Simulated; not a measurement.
## HfGe2N4 bilayer (AB) in a perpendicular field

What dipole does a perpendicular field induce in the HfGe2N4 bilayer (AB), and does the gap follow? A positive field points along +c.

Calculated with an electronic-structure code; plane-wave DFT, PBE-D3(BJ), built-in PAW, in the first sound run; inputs show where later runs differ.

## (1) Set-up

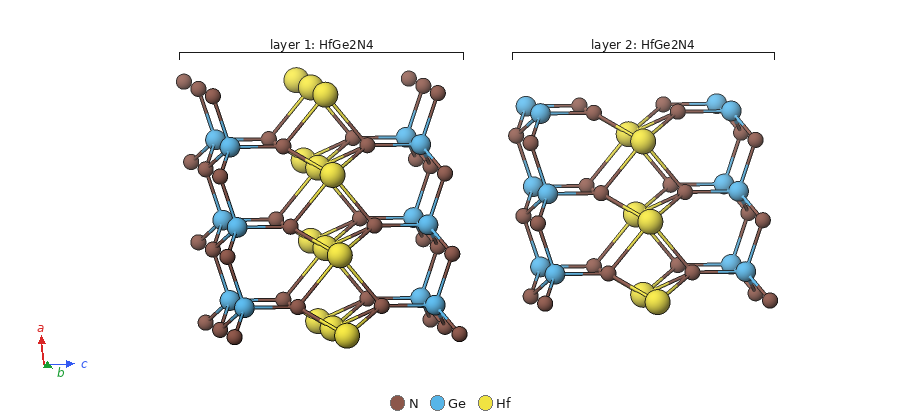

Start, viewed from the side, with the c axis across the page; nitrogen brown, germanium blue, hafnium yellow. 3×2×1 cells are drawn. Bonds to atoms that aren't drawn are left out. Some periodic images of atoms are drawn too.

The cell holds 14 atoms: 8 N, 4 Ge and 2 Hf. Cell: a = 3.020 Å, b = 3.020 Å, c = 68.394 Å, α = 90.0°, β = 90.0°, γ = 120.0°. Regions: layer 1: HfGe2N4, 7 atoms (4 N, 2 Ge and 1 Hf); layer 2: HfGe2N4, 7 atoms (4 N, 2 Ge and 1 Hf). Vacuum lies along c.

As a file:

```xyz
14
Lattice="3.0200 0.0000 0.0000 -1.5100 2.6154 0.0000 0.0000 0.0000 68.3939" Properties=species:S:1:pos:R:3
N     0.0000    0.0000   24.8500
Ge    0.0000    1.7436   25.4378
N     0.0000    1.7436   27.2778
Hf    0.0000    0.0000   28.7235
N     0.0000    1.7436   30.1692
Ge    0.0000    1.7436   32.0092
N     0.0000    0.0000   32.5970
N     0.0000    1.7436   35.7970
Ge    1.5100    0.8718   36.3847
N     1.5100    0.8718   38.2247
Hf    0.0000    1.7436   39.6704
N     1.5100    0.8718   41.1162
Ge    1.5100    0.8718   42.9562
N     0.0000    1.7436   43.5439
```

## (2) Relaxing the slab

The starting cell is a guess, so the in-plane lattice and the atoms are relaxed first, with the slab cut off from its images along the normal.

File input.yaml:

```yaml
crystal:
  lattice:
    - [3.02, 0.0, 0.0]
    - [-1.51, 2.6153967194, 0.0]
    - [0.0, 0.0, 68.3939162295]
  atoms:
    - { symbol: "N", position: [0.0, 0.0, 0.3633364102] }
    - { symbol: Ge, position: [0.3333333333, 0.6666666667, 0.3719302173] }
    - { symbol: "N", position: [0.3333333333, 0.6666666667, 0.3988331949] }
    - { symbol: Hf, position: [0.0, 0.0, 0.4199712583] }
    - { symbol: "N", position: [0.3333333333, 0.6666666667, 0.4411093216] }
    - { symbol: Ge, position: [0.3333333333, 0.6666666667, 0.4680122992] }
    - { symbol: "N", position: [0.0, 0.0, 0.4766061064] }
    - { symbol: "N", position: [0.3333333333, 0.6666666667, 0.5233938936] }
    - { symbol: Ge, position: [0.6666666667, 0.3333333333, 0.5319877008] }
    - { symbol: "N", position: [0.6666666667, 0.3333333333, 0.5588906784] }
    - { symbol: Hf, position: [0.3333333333, 0.6666666667, 0.5800287417] }
    - { symbol: "N", position: [0.6666666667, 0.3333333333, 0.6011668051] }
    - { symbol: Ge, position: [0.6666666667, 0.3333333333, 0.6280697827] }
    - { symbol: "N", position: [0.3333333333, 0.6666666667, 0.6366635898] }
  periodic: [true, true, false]
kpoints:
  mp_grid: { grid: [12, 12, 1] }
hamiltonian:
  xc: pbe
  dispersion: d3bj
scf:
  occupations: { method: fermi_dirac, width: 0.05 }
  convergence: { dr2_threshold: 1.0e-09 }
relax:
  f_tol: 0.004
  max_steps: 90
  cell: {}
output:
  write_potential: true
  write_density: true
  volumetric_format: npy
```

On the command line:

```bash
dft run input.yaml --threads 4 --pin off --max-ram 12288MiB --backend cpu --events-out ev --progress --plain --runs-dir out
```

Numbers of over 12 decimals in the logs are rounded to 6 here.

Output:

```text
Warning: relax.cell: scf.convergence.dr2_threshold = 1e-9 eV is looser than the 1.70038937929e-10 eV advised for a relaxation that steers and ends on the stress (1e-10 eV for each atom of the cell: 14, times the square of relax.cell.stress_2d_tol = 0.05 N/m over 28.7 Å (the atoms' height at the walk's start and 5 Å past either face), 1.743e-2 GPa, over a crystal's default 0.05). What an SCF threshold leaves in a stress goes as its square root, and in the free energy as the threshold itself, and one threshold admits the most on a small cell: [figures from the program's tests cut] Set scf.convergence.dr2_threshold to 1.70038937929e-10 eV or tighter. [rest of the remark cut]
Engine: dft, x86_64-unknown-linux-gnu
Pseudopotentials: kind: paw
Pseudopotential: N, paw, valence charge 5, recommended cutoff 420 eV (normal), N.paw
Pseudopotential: Ge, paw, valence charge 14, recommended cutoff 420 eV (normal), Ge.paw
Pseudopotential: Hf, paw, valence charge 26, recommended cutoff 420 eV (normal), Hf.paw
Functional definition: PBE
  parameter kappa = 0.804
  parameter beta = 0.066725
  exchange = pbe_x(kappa = kappa, mu = beta*pi^2/3)
  correlation = pbe_c(beta = beta)
Crystal: 14 atoms, lattice volume = 540.209 Å³
Basis set: ecut = 420 eV, 10357 PW (Γ), exchange–correlation on 48×48×960 points (8 copies of the dense FFT grid, shifted against one another)
Bands: 89, of which v1, the nominal top of the filled ones, is band 74 counted from 1 (73 counted from 0)
Symmetry: 6 space group operations
Space group: P3m1 (ITA 156), of the structure as read, at distance tolerance 8.1e-5 Å
k-points: 19 of 144 (time reversal used)
Non-local potential: N, projectors of the file, l = 0: 2, l = 1: 2, l = 2: 1
Non-local potential: Ge, projectors of the file, l = 0: 2, l = 1: 2, l = 2: 3, l = 3: 1
Non-local potential: Hf, projectors of the file, l = 0: 3, l = 1: 2, l = 2: 2, l = 3: 3
PAW form: soft (Blöchl's): semilocal exchange-correlation on the pseudo side does not see the compensation charge
PAW one-centre angular grid: N, 110 points (default); XC on 64 Gauss nodes
PAW one-centre angular grid: Ge, 590 points (default); XC on 64 Gauss nodes
PAW one-centre angular grid: Hf, 590 points (default); XC on 64 Gauss nodes
Initial density: superposition of atomic densities (neutral atoms: chi_scale 0, normalization atom), corrected by the library's trained network
Initial wavefunctions: pseudopotential atomic-orbital guess
Functional: x = pbe(κ = 0.804, μ = 0.219515), c = pbe(β = 0.066725)
SCF iter   1: F=—  HF=-51701.161676 eV  |F-HF|=—  |Δ(HF+E_count)|=         —  Δρ=4.91e-3  dr2=1.71e-1  ethr=1.77e-3  ⟨swp⟩=11.0  Hψ=9931  notcnv=0  defer=115
preconditioner: auto → Resta (q_TF=auto, 2.199 Å⁻¹)  ε∞=2.0  [insulator: Δε(μ)=0.772 eV  Ē_g=19.435 eV  σ=0.050 eV  W_gap=1.00  n_scr=46 (ndim 8)  ℏωp=19.2 eV  f_vac=0.685  D(μ)=0.00/eV (n_scr^D=0)  ε∞_Penn≈2.0  vacuum switching on, ρ_ref=2.7e-2 e/Å³]
SCF iter   2: F=—  HF=-51701.162070 eV  |F-HF|=—  |Δ(HF+E_count)|=   3.94e-4  Δρ=3.75e-3  dr2=2.04e-1  ethr=1.15e-4  ⟨swp⟩=3.9  Hψ=4254  notcnv=0  defer=137
SCF iter   3: F=—  HF=-51701.151886 eV  |F-HF|=—  |Δ(HF+E_count)|=   1.02e-2  Δρ=1.98e-3  dr2=1.29e-1  ethr=1.15e-4  ⟨swp⟩=3.7  Hψ=2937  notcnv=0  defer=137
SCF iter   4: F=—  HF=-51701.143619 eV  |F-HF|=—  |Δ(HF+E_count)|=   8.27e-3  Δρ=9.82e-4  dr2=6.52e-3  ethr=8.69e-5  ⟨swp⟩=2.9  Hψ=2305  notcnv=0  defer=137
SCF iter   5: F=—  HF=-51701.144399 eV  |F-HF|=—  |Δ(HF+E_count)|=   7.80e-4  Δρ=4.66e-4  dr2=2.06e-3  ethr=4.40e-6  ⟨swp⟩=3.2  Hψ=3785  notcnv=0  defer=137
SCF iter   6: F=—  HF=-51701.144279 eV  |F-HF|=—  |Δ(HF+E_count)|=   1.20e-4  Δρ=1.69e-4  dr2=1.24e-4  ethr=1.39e-6  ⟨swp⟩=3.2  Hψ=2772  notcnv=0  defer=137
SCF iter   7: F=—  HF=-51701.144312 eV  |F-HF|=—  |Δ(HF+E_count)|=   3.31e-5  Δρ=9.96e-5  dr2=1.73e-4  ethr=8.37e-8  ⟨swp⟩=3.5  Hψ=3827  notcnv=0  defer=137
SCF iter   8: F=—  HF=-51701.144317 eV  |F-HF|=—  |Δ(HF+E_count)|=   4.74e-6  Δρ=6.00e-5  dr2=6.69e-5  ethr=8.37e-8  ⟨swp⟩=2.7  Hψ=2067  notcnv=0  defer=137
SCF iter   9: F=—  HF=-51701.144270 eV  |F-HF|=—  |Δ(HF+E_count)|=   4.64e-5  Δρ=2.59e-5  dr2=9.96e-6  ethr=4.52e-8  ⟨swp⟩=2.7  Hψ=2410  notcnv=0  defer=137
SCF iter  10: F=—  HF=-51701.144392 eV  |F-HF|=—  |Δ(HF+E_count)|=   1.22e-4  Δρ=7.37e-6  dr2=5.99e-7  ethr=6.73e-9  ⟨swp⟩=3.2  Hψ=3015  notcnv=0  defer=137
SCF iter  11: F=—  HF=-51701.144392 eV  |F-HF|=—  |Δ(HF+E_count)|=   9.22e-8  Δρ=4.15e-6  dr2=1.34e-7  ethr=4.05e-10  ⟨swp⟩=3.3  Hψ=3784  notcnv=0  defer=137
SCF iter  12: F=—  HF=-51701.144392 eV  |F-HF|=—  |Δ(HF+E_count)|=   9.43e-9  Δρ=1.83e-6  dr2=1.06e-8  ethr=9.05e-11  ⟨swp⟩=3.2  Hψ=2990  notcnv=0  defer=137
SCF iter  13: F=—  HF=-51701.144392 eV  |F-HF|=—  |Δ(HF+E_count)|=   3.73e-8  Δρ=9.73e-7  dr2=1.79e-8  ethr=7.18e-12  ⟨swp⟩=3.5  Hψ=3961  notcnv=0  defer=137
SCF iter  14: F=—  HF=-51701.144392 eV  |F-HF|=—  |Δ(HF+E_count)|=   1.04e-9  Δρ=4.64e-7  dr2=3.98e-9  ethr=7.18e-12  ⟨swp⟩=2.9  Hψ=2786  notcnv=0  defer=137
SCF iter  15: F=—  HF=-51701.144392 eV  |F-HF|=—  |Δ(HF+E_count)|=  3.57e-10  Δρ=2.39e-7  dr2=1.05e-9  ethr=2.69e-12  ⟨swp⟩=3.4  Hψ=3430  notcnv=0  defer=137
SCF iter  16: F=-51701.144392 eV  HF=-51701.144392 eV  |F-HF|=2.57e-9  |Δ(HF+E_count)|=  8.15e-10  Δρ=8.88e-8  dr2=6.67e-11  ethr=1.00e-12  ⟨swp⟩=11.5  Hψ=12795  notcnv=0
SCF 1 converged in 16 iterations: F = -51701.144392 eV  dr2 = 6.67e-11
  greatest PAW one-centre occupation: 0.999 electrons in one spin orbital (limit 2), on the Ge atom at site 1 (counted from 0), in its partial waves of l = 2
relax step   1: F+E_penalty+E_count = -51701.14439231 eV  Δ(F+E_penalty+E_count) = +0.000e0 eV  max|allowed force component| = 4.087e0 eV/Å  Δτ_max = 0.0000 Å  P = +34.337 N/m  Ω = 540.209 Å³  fix = [c, alpha, beta]  reactions: c +0.000 N/m  (16 SCF iters, accepted)
Crystal: 14 atoms, lattice volume = 561.691 Å³
Basis set: ecut = 420 eV, 10921 PW (Γ), exchange–correlation on 48×48×960 points (8 copies of the dense FFT grid, shifted against one another)
Initial density: handed on by an earlier stage of this run
Initial wavefunctions: those handed on with the density
iter 1 solved again at ethr=1.54e-3 eV; its pass at ethr=3.10e-3 eV (dr2=2.28e0 eV) is discarded
SCF iter   1: F=—  HF=-51703.921551 eV  |F-HF|=—  |Δ(HF+E_count)|=         —  Δρ=1.94e-2  dr2=2.29e0  ethr=1.54e-3  ⟨swp⟩=4.9  Hψ=10410  notcnv=0  defer=18
[...]
relax step  12: F+E_penalty+E_count = -51703.67355419 eV  Δ(F+E_penalty+E_count) = +1.156e-3 eV  max|allowed force component| = 2.482e-2 eV/Å  Δτ_max = 0.0076 Å  P = -0.383 N/m  Ω = 581.924 Å³  energy of the carried Pulay correction = -1.672e-3 eV  fix = [c, alpha, beta]  reactions: c -0.000 N/m  (11 SCF iters, accepted)
relax step  13: F+E_penalty+E_count = -51703.67420915 eV  Δ(F+E_penalty+E_count) = -6.550e-4 eV  max|allowed force component| = 1.019e-3 eV/Å  Δτ_max = 0.0060 Å  P = -0.005 N/m  Ω = 581.442 Å³  energy of the carried Pulay correction = -1.229e-3 eV  fix = [c, alpha, beta]  reactions: c -0.000 N/m  (11 SCF iters, accepted)
iter 1 solved again at ethr=6.80e-8 eV; its pass at ethr=3.10e-3 eV (dr2=1.01e-4 eV) is discarded
SCF iter   1: F=—  HF=-51703.670044 eV  |F-HF|=—  |Δ(HF+E_count)|=         —  Δρ=1.05e-4  dr2=1.37e-6  ethr=6.80e-8  ⟨swp⟩=7.4  Hψ=19242  notcnv=0
preconditioner: auto → Resta (q_TF=auto, 2.172 Å⁻¹)  ε∞=1.9  [insulator: Δε(μ)=1.341 eV  Ē_g=19.322 eV  σ=0.050 eV  W_gap=1.00  n_scr=46 (ndim 8)  ℏωp=18.5 eV  f_vac=0.703  D(μ)=0.00/eV (n_scr^D=0)  ε∞_Penn≈1.9  vacuum switching on, ρ_ref=2.7e-2 e/Å³]
SCF iter   2: F=—  HF=-51703.673186 eV  |F-HF|=—  |Δ(HF+E_count)|=   3.14e-3  Δρ=5.24e-5  dr2=3.79e-7  ethr=9.29e-10  ⟨swp⟩=4.2  Hψ=4694  notcnv=0
SCF iter   3: F=—  HF=-51703.675201 eV  |F-HF|=—  |Δ(HF+E_count)|=   2.01e-3  Δρ=8.24e-6  dr2=2.59e-7  ethr=2.56e-10  ⟨swp⟩=4.3  Hψ=4291  notcnv=0
SCF iter   4: F=—  HF=-51703.675319 eV  |F-HF|=—  |Δ(HF+E_count)|=   1.17e-4  Δρ=1.16e-6  dr2=2.40e-8  ethr=1.75e-10  ⟨swp⟩=3.5  Hψ=3775  notcnv=0
SCF iter   5: F=—  HF=-51703.675323 eV  |F-HF|=—  |Δ(HF+E_count)|=   3.66e-6  Δρ=2.96e-7  dr2=2.10e-9  ethr=1.62e-11  ⟨swp⟩=3.1  Hψ=3178  notcnv=0
iter 6 met the thresholds in force, and the SCF goes on: an eigenvalue changes by 1.81 meV, over its tolerance of 1.13 meV (output.eigenvalues, Limitations)
SCF iter   6: F=-51703.675323 eV  HF=-51703.675323 eV  |F-HF|=1.79e-7  |Δ(HF+E_count)|=   2.34e-7  Δρ=1.71e-7  dr2=3.02e-10  ethr=1.00e-12  ⟨swp⟩=21.1  Hψ=15086  notcnv=0
SCF iter   7: F=-51703.675323 eV  HF=-51703.675323 eV  |F-HF|=4.05e-8  |Δ(HF+E_count)|=   1.43e-7  Δρ=7.75e-8  dr2=7.32e-11  ethr=1.00e-12  ⟨swp⟩=10.9  Hψ=12017  notcnv=0
SCF 14 converged in 7 iterations: F = -51703.675323 eV  dr2 = 7.32e-11
relax step  14: F+E_penalty+E_count = -51703.67532296 eV  Δ(F+E_penalty+E_count) = -1.114e-3 eV  max|allowed force component| = 9.887e-4 eV/Å  Δτ_max = 0.0000 Å  P = +0.002 N/m  Ω = 581.442 Å³  fix = [c, alpha, beta]  reactions: c +0.000 N/m  stress off target by 1.99e-3 N/m on what of the cell is left free  SCF on the basis re-selected at this cell (its energy is not comparable with the rows above)  (7 SCF iters)
basis re-selected at this cell: Δ(F+E_penalty+E_count) = -1.114e-3 eV, ΔP = +0.007 N/m vs the last step (what re-selecting the basis moved, of the pressure what is left beyond the Pulay correction that the steps carried, after the strain that the cell walked since its last selection, with what the two solves' SCF thresholds leave and, on support functions, any second-order correction that the steps lacked; it is no m [...]
WARN: The output density's exchange-correlation potential varies sharply where the density is thin. Do not read a vacuum level from v_tot or v_xc, or from such a field of the output density. On a cell that repeats whose density bears no net charge and no dipole along the vacuum's axis use v_es (v_loc + v_h of the components); under efield.dipole_correction with no amplitude use v_es + v_field, which holds any externa [...]
SCF converged after 7 iterations
an eigenvalue changed by more than its tolerance at an iteration that met the thresholds in force, so the SCF went on 1 time: the last check found none over its tolerance
Free energy (F): -51703.675323 eV
Harris-Foulkes:  -51703.675323 eV  (|F-HF|=4.05e-8)
Internal energy: -51703.675323 eV  (E = F + TS)
E sigma→0 (E₀):  -51703.675323 eV
Entropy (-TS):   -0.000000 eV (-0.000 meV/atom)
Fermi energy:    -5.879475 eV
--- Per-component energies (eV) ---
  E_band       = -3238.913966
  E_kinetic    = 2341.120485
  E_local      = -2510423.645075  (includes V_loc(G=0)·N_el)
  E_nonlocal   = -428.354926
  E_hartree    = 1252632.022692
  E_xc         = -1382.727162
  E_vxc        = -1402.290157  (∫ρ·V_xc dr)
  E_paw        = -22971.278289  (= ΣΔE_a)
  E_vpaw       = 1410.203674  (= ΣTr[D̂ρ^β])
  E_aug_tail   = 0.001714  (compensation charges beyond the density's cutoff)
  E_ewald      = 1228532.501953
  E_disp       = -3.316716  (pairwise vdW)
  E_smearing   = -0.000000  (= −TS)
  E_closure    = 0.000000  (closes the sum)
  Σ components = -51703.675323   (vs F -51703.675323, Δ=0.00e0)
--- Forces (eV/Å), atoms counted from 1 ---
  atom   1  N      0.00000000    -0.00000000     0.00028639
  atom   2  Ge    -0.00000000     0.00000000    -0.00016643
  atom   3  N      0.00000000    -0.00000000     0.00024732
  atom   4  Hf     0.00000000    -0.00000000     0.00046401
  atom   5  N      0.00000000    -0.00000000     0.00040952
  atom   6  Ge     0.00000000     0.00000000     0.00098878
  atom   7  N     -0.00000000    -0.00000000     0.00052746
  atom   8  N      0.00000000    -0.00000000    -0.00061472
  atom   9  Ge     0.00000000     0.00000000    -0.00095007
  atom  10  N      0.00000000    -0.00000000    -0.00035849
  atom  11  Hf     0.00000000    -0.00000000    -0.00051192
  atom  12  N      0.00000000    -0.00000000    -0.00020494
  atom  13  Ge     0.00000000     0.00000000     0.00016367
  atom  14  N      0.00000000    -0.00000000    -0.00027902
  max |Σ_I F_I| component: 1.56e-6 eV/Å
--- 2D stress c σ (N/m, compression-positive) ---
        0.001990       0.000000       0.000000
        0.000000       0.001990      -0.000000
        0.000000      -0.000000       0.000000
  P = ½ c Tr σ = 0.0020 N/m
--- Band table (eV; the first three rows and the last of 19) ---
  k-point 0: bands = [... 70 lower, -7.3296, -7.2499, -7.2499, -6.6900, -5.2697, -4.9445, -4.1964, -3.9703, ... 11 higher]
  k-point 1: bands = [... 70 lower, -7.4050, -7.3547, -7.0551, -6.6111, -4.7701, -4.4837, -3.8311, -3.5974, ... 11 higher]
  k-point 2: bands = [... 70 lower, -7.6259, -7.6173, -7.0336, -6.6822, -4.2145, -3.9876, -3.3999, -3.2154, ... 11 higher]
  k-point 18: bands = [... 70 lower, -7.6252, -7.4100, -6.9258, -6.7007, -4.3445, -4.1163, -1.8951, -1.6650, ... 11 higher]
  the weakly bound empty levels are not read free of the cell's end (no_gap_told)
--- Relaxed structure (12 steps of the walk, 11 accepted, 2 SCFs on fresh bases) ---
  F+E_penalty+E_count = -51703.67532296 eV   max|allowed force component| = 9.887e-4 eV/Å   (the final SCF, on the basis selected at the relaxed cell)
  cell:  # Å, volume = 581.4417 Å³
    - [3.133135, 0.0, 0]
    - [-1.566567, 2.713374, 0]
    - [0, 0, 68.3939162295]
  atoms:
    - { symbol: N, position: [7.431015393997381e-17, 8.392158667357926e-18, 0.372789] }
    - { symbol: Ge, position: [0.333333, 0.666667, 0.381237] }
    - { symbol: N, position: [0.333333, 0.666667, 0.408573] }
    - { symbol: Hf, position: [6.404956837310048e-17, 5.460562791108389e-18, 0.426394] }
    - { symbol: N, position: [0.333333, 0.666667, 0.444203] }
    - { symbol: Ge, position: [0.333333, 0.666667, 0.471516] }
    - { symbol: N, position: [5.320492504311682e-17, 2.3620932682559298e-18, 0.479827] }
    - { symbol: N, position: [0.333333, 0.666667, 0.520122] }
    - { symbol: Ge, position: [0.666667, 0.333333, 0.528490] }
    - { symbol: N, position: [0.666667, 0.333333, 0.555805] }
    - { symbol: Hf, position: [0.333333, 0.666667, 0.573617] }
    - { symbol: N, position: [0.666667, 0.333333, 0.591436] }
    - { symbol: Ge, position: [0.666667, 0.333333, 0.618772] }
    - { symbol: N, position: [0.333333, 0.666667, 0.627219] }
```

Run time: 8.8 min. Hardware: 4 threads of Intel Xeon Platinum 8488C (Sapphire Rapids), shared host; peak memory 1.9 GiB.

Relaxation path:

```csv
step,energy less that of the first step (eV),largest force component (eV/Å),volume (Å³)
1,0.0000,4.0873,540.21
2,-2.2477,0.3906,561.69
3,-2.4204,0.2587,576.72
4,-2.4586,0.1168,580.88
5,-2.4691,0.1045,579.66
6,-2.4620,0.1244,582.10
7,-2.4711,0.1707,580.17
8,-2.4739,0.0053,580.00
9,-2.4740,0.0053,580.11
10,-2.4740,0.0018,580.09
11*,-2.5303,0.0031,580.09
12,-2.5292,0.0248,581.92
13,-2.5298,0.0010,581.44
14*,-2.5309,0.0010,581.44
```

Relaxation steps marked * repeat the geometry before them on a plane-wave basis chosen anew for their cell, so energy and pressure can jump there. Relaxation step 6 was tried and not accepted.

The run keeps the 6 symmetry operations that it works with, so distortions that break them were not tested.

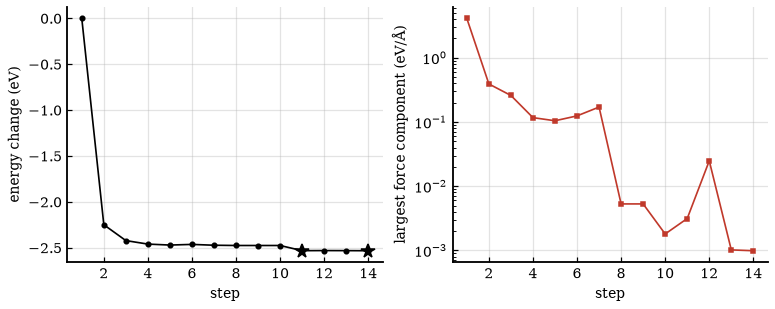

Energy and largest force along the relaxation. Stars mark steps on a basis chosen anew.

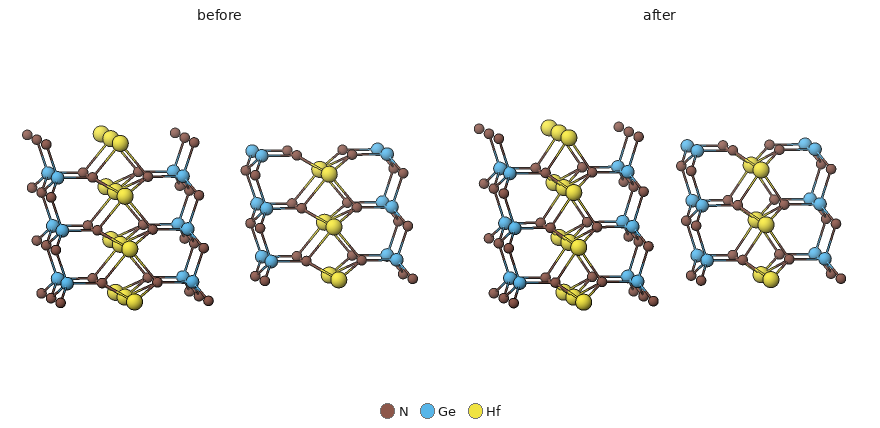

The structure before and after the relaxation, drawn at the same scale. Bonds to atoms that aren't drawn are left out.

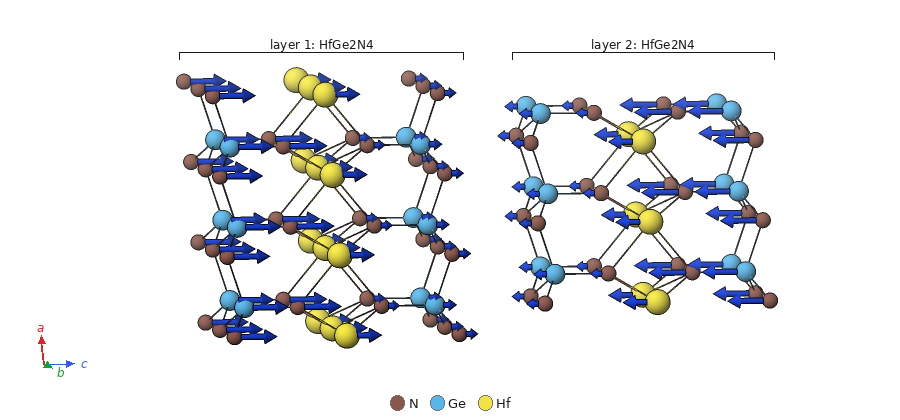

Displacements in the relaxation, exaggerated, measured against the changing cell; the longest in the cell stands for 0.67 Å. Bonds to atoms that aren't drawn are left out. 3×2×1 cells are drawn. Some periodic images of atoms are drawn too.

```csv
cell as run,before,after,change
a (Å),3.020,3.133,+3.7 %
b (Å),3.020,3.133,+3.7 %
```

The atoms that moved most (Å, along periodic axes as changes of fractional coordinates times the final cell, across vacuum about the mean position):

```csv
atom,dx,dy,dz,length
N3,0.000,0.000,0.666,0.666
N12,0.000,0.000,-0.666,0.666
N1,0.000,0.000,0.646,0.646
N14,0.000,0.000,-0.646,0.646
Ge2,0.000,0.000,0.637,0.637
Ge13,0.000,0.000,-0.636,0.636
Hf4,0.000,0.000,0.439,0.439
Hf11,0.000,0.000,-0.439,0.439
```

Final coordinates:

```xyz
14
Lattice="3.1331 0.0000 0.0000 -1.5666 2.7134 0.0000 0.0000 0.0000 68.3939" Properties=species:S:1:pos:R:3
N     0.0000    0.0000   25.4965
Ge    0.0000    1.8089   26.0743
N     0.0000    1.8089   27.9439
Hf    0.0000    0.0000   29.1628
N     0.0000    1.8089   30.3808
Ge    0.0000    1.8089   32.2488
N     0.0000    0.0000   32.8173
N     0.0000    1.8089   35.5732
Ge    1.5666    0.9045   36.1455
N     1.5666    0.9045   38.0137
Hf    0.0000    1.8089   39.2319
N     1.5666    0.9045   40.4506
Ge    1.5666    0.9045   42.3202
N     0.0000    1.8089   42.8980
```

The lattice constant a goes from 3.020 to 3.133 Å.

(Part 1 of 4 ends here.)

[Logs are printed without paths, hosts, clocks, repeated set-up lines and the standing remarks that a program may print on its own settings, such as how far it seeks lower states.]

[Hosts, paths, dates, database ids (printed as entryN), source tags and the programs' standing remarks are cut or masked in the printed files.]

[Maps of the electrostatic potential energy from the program leave out the sawtooth potential of an applied field or a dipole correction, so their vacuum need not be flat; planar profiles and work functions include it.]
